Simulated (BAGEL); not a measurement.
# doublet C3H3FO+: levels of theory compared

Wanted: a comparison of 4 runs (ROHF/6-31G*, UHF/6-31G*, ROHF/def2-SVP, UHF/def2-SVP) of doublet C3H3FO+. 

Program for the calculation: BAGEL 1.2.2.

## (1) The structure to begin with

C3H3FO+: 8 atoms, total charge +1, spin state doublet. SMILES of the parent species: `FC1=CCO1`. The coordinates come from a GFN2-xTB relaxation. That shape belongs to the parent species and isn't relaxed for this state.

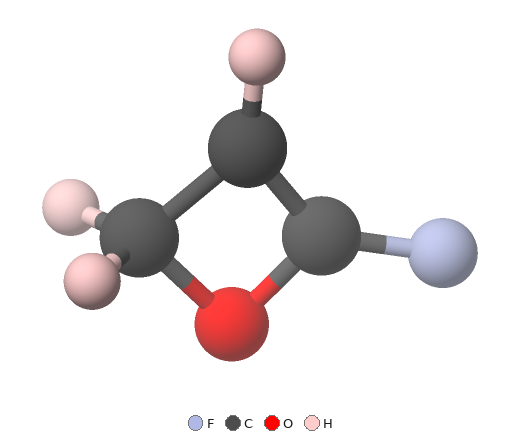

The structure, seen from a chosen angle (fluorine light blue, carbon dark grey, oxygen red, hydrogen pink).

## (2) A single-point energy at ROHF/6-31G(d) (density fitting with qzvpp-jkfit, spherical functions) (run 1)

Contents of hf.json:

```json
{ "bagel": [

{
  "title": "molecule",
  "basis": "6-31gs.json",
  "df_basis": "qzvpp-jkfit",
  "angstrom": "true",
  "geometry": [
    { "atom": "F", "xyz": [       0.186790,       2.109930,       1.066270 ] },
    { "atom": "C", "xyz": [       0.072480,       0.950080,       0.452740 ] },
    { "atom": "C", "xyz": [       0.326160,      -0.332520,       0.696100 ] },
    { "atom": "C", "xyz": [      -0.214160,      -0.584700,      -0.690040 ] },
    { "atom": "O", "xyz": [      -0.433550,       0.845360,      -0.808320 ] },
    { "atom": "H", "xyz": [       0.721600,      -0.931400,       1.482800 ] },
    { "atom": "H", "xyz": [       0.495560,      -0.929750,      -1.439100 ] },
    { "atom": "H", "xyz": [      -1.154890,      -1.127000,      -0.760450 ] }
  ]
},

{ "title": "rohf", "charge": 1, "nopen": 1 },

{ "title": "print", "file": "orbitals.molden", "orbitals": "true" }

]}
```

The basis set 6-31G* is read from a file made from the Basis Set Exchange's data (not shown).

Run with:

```console
$ BAGEL_NUM_THREADS=1 BAGEL hf.json > hf.out
```

Log:

```text
* using 1 threads per process

  ===============================================================
  ===============================================================

  *** Geometry ***

  { "atom" : "F", "xyz" : [      0.352982,      3.987190,      2.014958 ] },
  { "atom" : "C", "xyz" : [      0.136967,      1.795391,      0.855555 ] },
  { "atom" : "C", "xyz" : [      0.616353,     -0.628372,      1.315438 ] },
[... 4 lines of this table left out ...]
  { "atom" : "H", "xyz" : [     -2.182426,     -2.129721,     -1.437042 ] },

  Number of auxiliary basis functions:      433

  Since a DF basis is specified, we compute 2- and 3-index integrals:
    o Being stored without compression. Storage requirement is 0.020 GB

  Number of basis functions:       76
  Number of electrons      :       38

    * METHOD: MOLECULE                             0.30

  *** Open-shell HF ***

  === Nuclear Repulsion ===
   170.3464231699

      * DIIS with orbital gradients will be used.

  === ROHF iteration (6-31gs.json) ===
      0       -289.04101950          0.04549119           0.13
      1       -289.16570683          0.03239529           0.13
      2       -289.20804656          0.02304993           0.13
[... 15 lines of this table left out ...]
     18       -289.25401727          0.00000001           0.12
    * SCF iteration converged.

    * S^2 (ROHF) is 0.7500

    * Permanent dipole moment:
           (   -0.354123,     1.728780,    -0.359623) a.u.

    * METHOD: ROHF                                 2.58

    * METHOD: PRINT                                0.03

  ===============================================================
```

Wall time 3.3 s (1 thread of Arm Neoverse N1, shared host); peak memory 0.096 GiB.

## (3) A single-point energy at UHF/6-31G(d) (density fitting with qzvpp-jkfit, spherical functions) (run 2)

Contents of input.json:

```json
{ "bagel": [

{
  "title": "molecule",
  "basis": "6-31gs.json",
  "df_basis": "qzvpp-jkfit",
  "angstrom": "true",
  "geometry": [
    { "atom": "F", "xyz": [       0.186790,       2.109930,       1.066270 ] },
    { "atom": "C", "xyz": [       0.072480,       0.950080,       0.452740 ] },
    { "atom": "C", "xyz": [       0.326160,      -0.332520,       0.696100 ] },
    { "atom": "C", "xyz": [      -0.214160,      -0.584700,      -0.690040 ] },
    { "atom": "O", "xyz": [      -0.433550,       0.845360,      -0.808320 ] },
    { "atom": "H", "xyz": [       0.721600,      -0.931400,       1.482800 ] },
    { "atom": "H", "xyz": [       0.495560,      -0.929750,      -1.439100 ] },
    { "atom": "H", "xyz": [      -1.154890,      -1.127000,      -0.760450 ] }
  ]
},

{ "title": "uhf", "charge": 1, "nopen": 1 },

{ "title": "print", "file": "orbitals.molden", "orbitals": "true" }

]}
```

The basis set 6-31G* is read from a file made from the Basis Set Exchange's data (not shown).

Run with:

```console
$ BAGEL_NUM_THREADS=1 BAGEL input.json > input.out
```

Log:

```text
* using 1 threads per process

  ===============================================================
  ===============================================================

  *** Geometry ***

  { "atom" : "F", "xyz" : [      0.352982,      3.987190,      2.014958 ] },
  { "atom" : "C", "xyz" : [      0.136967,      1.795391,      0.855555 ] },
  { "atom" : "C", "xyz" : [      0.616353,     -0.628372,      1.315438 ] },
[... 4 lines of this table left out ...]
  { "atom" : "H", "xyz" : [     -2.182426,     -2.129721,     -1.437042 ] },

  Number of auxiliary basis functions:      433

  Since a DF basis is specified, we compute 2- and 3-index integrals:
    o Being stored without compression. Storage requirement is 0.020 GB

  Number of basis functions:       76
  Number of electrons      :       38

    * METHOD: MOLECULE                             0.30

  *** Open-shell HF ***

  === Nuclear Repulsion ===
   170.3464231699

      * DIIS with orbital gradients will be used.

  === UHF iteration (6-31gs.json) ===
      0       -289.04101950          0.04549119           0.12
      1       -289.16879303          0.03231861           0.12
      2       -289.21214016          0.02288197           0.12
[... 18 lines of this table left out ...]
     21       -289.25806656          0.00000001           0.12
    * SCF iteration converged.

    * S^2 (UHF) is 0.7663

    * Permanent dipole moment:
           (   -0.331437,     1.711505,    -0.309470) a.u.

    * METHOD: UHF                                  2.88

    * METHOD: PRINT                                0.03

  ===============================================================
```

It took 3.6 s on 1 thread of Arm Neoverse N1, shared host; peak memory 0.095 GiB.

Run 3 isn't shown in full; the table further down has it.

## (4) The energy at UHF/def2-SVP (density fitting with qzvpp-jkfit) (run 4)

Contents of calc.json:

```json
{ "bagel" : [

{
  "title" : "molecule",
  "basis" : "svp",
  "df_basis" : "qzvpp-jkfit",
  "angstrom" : true,
  "geometry" : [
    { "atom" : "F", "xyz" : [       0.186790,       2.109930,       1.066270 ] },
    { "atom" : "C", "xyz" : [       0.072480,       0.950080,       0.452740 ] },
    { "atom" : "C", "xyz" : [       0.326160,      -0.332520,       0.696100 ] },
    { "atom" : "C", "xyz" : [      -0.214160,      -0.584700,      -0.690040 ] },
    { "atom" : "O", "xyz" : [      -0.433550,       0.845360,      -0.808320 ] },
    { "atom" : "H", "xyz" : [       0.721600,      -0.931400,       1.482800 ] },
    { "atom" : "H", "xyz" : [       0.495560,      -0.929750,      -1.439100 ] },
    { "atom" : "H", "xyz" : [      -1.154890,      -1.127000,      -0.760450 ] }
  ]
},

{
  "title" : "uhf",
  "charge" : 1,
  "nopen" : 1
},

{
  "title" : "print",
  "file" : "orbitals.molden",
  "orbitals" : true
}

]}
```

Run with:

```console
$ BAGEL_NUM_THREADS=1 BAGEL calc.json > calc.out
```

Log:

```text
* using 1 threads per process

  ===============================================================
  ===============================================================

  *** Geometry ***

  { "atom" : "F", "xyz" : [      0.352982,      3.987190,      2.014958 ] },
  { "atom" : "C", "xyz" : [      0.136967,      1.795391,      0.855555 ] },
  { "atom" : "C", "xyz" : [      0.616353,     -0.628372,      1.315438 ] },
[... 4 lines of this table left out ...]
  { "atom" : "H", "xyz" : [     -2.182426,     -2.129721,     -1.437042 ] },

  Number of auxiliary basis functions:      433

  Since a DF basis is specified, we compute 2- and 3-index integrals:
    o Being stored without compression. Storage requirement is 0.025 GB

  Number of basis functions:       85
  Number of electrons      :       38

    * METHOD: MOLECULE                             0.30

  *** Open-shell HF ***

  === Nuclear Repulsion ===
   170.3464231699

      * DIIS with orbital gradients will be used.

  === UHF iteration (svp) ===
      0       -288.83580534          0.03594008           0.14
      1       -288.95694784          0.02416011           0.15
      2       -288.99213081          0.01672947           0.14
[... 18 lines of this table left out ...]
     21       -289.02566499          0.00000001           0.14
    * SCF iteration converged.

    * S^2 (UHF) is 0.7669

    * Permanent dipole moment:
           (   -0.332470,     1.773749,    -0.293942) a.u.

    * METHOD: UHF                                  3.40

    * METHOD: PRINT                                0.04

  ===============================================================
```

Run time: 3.9 s. Hardware: 1 thread of Arm Neoverse N1, shared host; peak memory 0.11 GiB.

## (5) All runs side by side

| run | level | energy (Eh) | ⟨S²⟩ | wall time |
| --- | --- | --- | --- | --- |
| 1 | ROHF/6-31G* (density fitting with qzvpp-jkfit, spherical functions) | -289.254017 | 0.750 | 3.3 s |
| 2 | UHF/6-31G* (density fitting with qzvpp-jkfit, spherical functions) | -289.258067 | 0.766 | 3.6 s |
| 3 | ROHF/def2-SVP (density fitting with qzvpp-jkfit) | -289.021613 | 0.750 | 3.6 s |
| 4 | UHF/def2-SVP (density fitting with qzvpp-jkfit) | -289.025665 | 0.767 | 3.9 s |

## (6) Results

| quantity | value |
| --- | --- |
| run 4: total energy | -289.02566 Eh |
| run 4: ⟨S²⟩ | 0.767 |

Over the runs the total energy spans 6.434 eV. All runs together took 14 s, the longest 3.9 s.
